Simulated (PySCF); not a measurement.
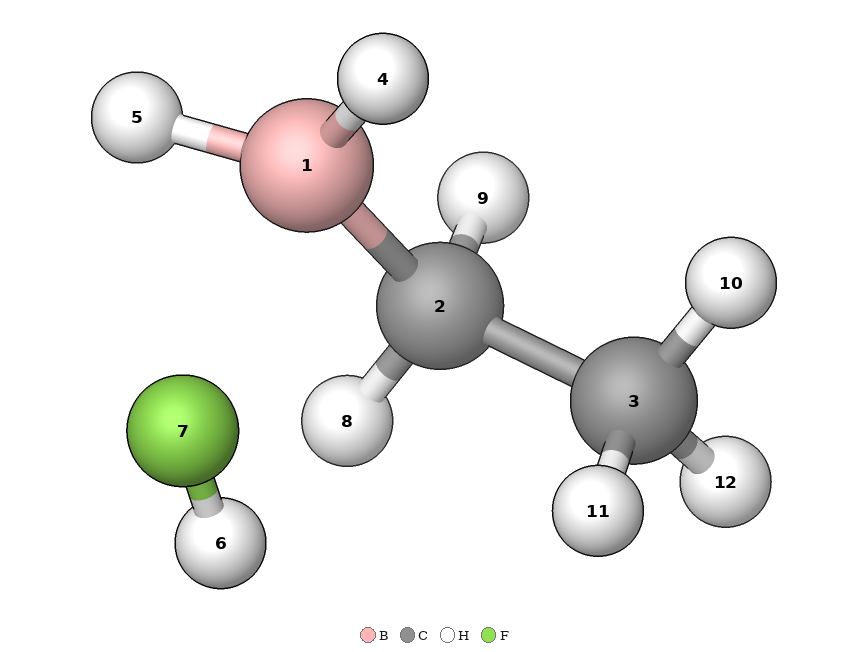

The atoms are numbered. The geometry was computed by an optimisation with PBE0-D4/def2-TZVP. No frequency run is at hand to confirm it as a minimum.

### What is the geometry at C3?

C3 has 4 neighbours (C2 at 1.52, H10 at 1.09, H11 at 1.09, H12 at 1.09 Å); the arrangement is tetrahedral.

### Describe the coordination of atom 2.

C2 has 4 neighbours (B1 at 1.56, C3 at 1.52, H8 at 1.10, H9 at 1.11 Å); the arrangement is tetrahedral.

### What is the geometry at B1?

B1 has 3 neighbours (C2 at 1.56, H4 at 1.20, H5 at 1.20 Å); the arrangement is trigonal planar.

Run time: the PBE0-D4/def2-TZVP run behind this (12 atoms in its input) took 8.9 min of wall time on 4 threads of Intel Xeon at 2.5 GHz. The host was shared with other jobs.
